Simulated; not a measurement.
**C2AuNO (Au(CO)(CN)) (charge +1, doublet): density, localisation and related maps**

```xyz
5

Au   -0.0333   -0.0861   -0.0166
C     0.0425    0.0313    2.0166
O     0.0882    0.1047    3.1448
C    -0.0756   -0.1170   -1.9896
N    -0.0218    0.0671   -3.1553
```

Geometry: PBE-D4/def2-SVP; core potentials replace the inner electrons of Au.

These are results of an electronic-structure code, UKS PBE0-D4/def2-TZVP, not measurements.

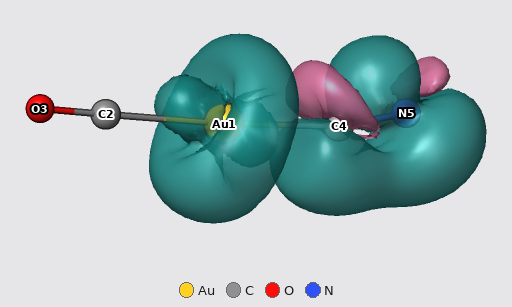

Figure 1. Isosurfaces of the spin density at +0.015 (teal) and −0.015 e/Å³ (pink), seen at a tilt.

Question: Which atoms carry the spin?

Answer: The unpaired spin (1 electron) lies mostly on N5 (about 0.4), Au1 (about 0.4) and C4 (about 0.2), in electrons by Hirshfeld's partition.

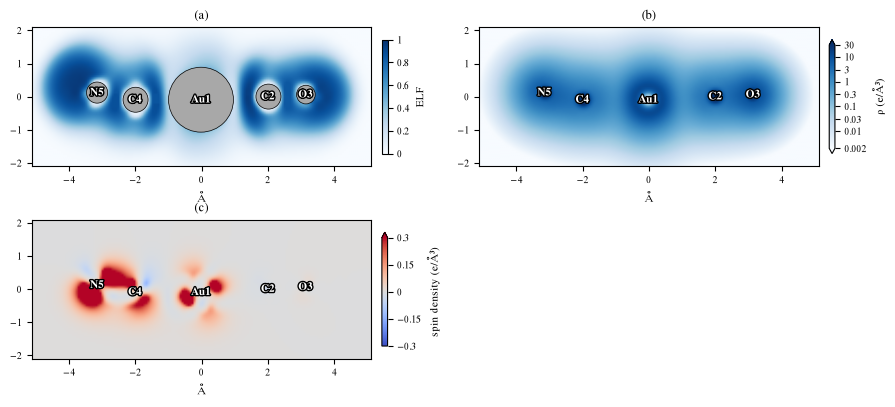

Figure 2. (a) ELF; (b) electron density; (c) spin density on the molecular plane. Grey discs cover the atomic cores in the ELF map.

Question: What do the fields say about this system?

Answer:
- The plane passes through Au, C, O and N nuclei.
- C–O (1.13 Å): ρ at the midpoint is about 4.2 e/Å³; the ELF peaks at about 0.85 between the atoms (a multiple bond).
- C–N (1.18 Å): ρ is about 3.4 e/Å³ halfway; the ELF peaks at about 0.90 between the atoms; a short, multiple covalent bond.
- C–Au (1.97 Å): the density is about 1.1 e/Å³ at the midpoint; the ELF peaks at about 0.85 in the valence shell of C, 0.5 Å from its nucleus, and is about 0.30 at the midpoint.
- C–Au (2.04 Å): ρ at the midpoint is about 0.9 e/Å³; the ELF peaks at about 0.95 in the valence shell of C, 0.6 Å from its nucleus, and is about 0.25 at the midpoint.
- The ELF also peaks beside N5 and O3, away from the bonds: non-bonding electrons, paired or unpaired.

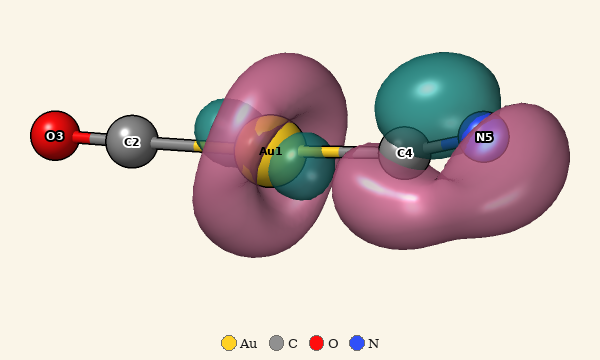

Figure 3. The LUMO (β) at ±0.15 Å⁻³ᐟ² (teal and pink are the two phases), seen at a tilt.

Question: Describe this orbital and give its energy.

Answer: Its weight (Hirshfeld) is mainly on Au1 (about 35 %), N5 (about 35 %) and C4 (about 25 %). Its energy is −13.06 eV.

Run time: the PBE0-D4/def2-TZVP single point behind this (5 atoms in its input) took 5.5 s (wall time) on 4 threads of AMD EPYC 7B13. Launch command: `dft run in.yaml --threads 4 --pin off --events-out ev --progress --plain --max-ram 3916MiB`. The host was shared with other jobs. The program was a development build.
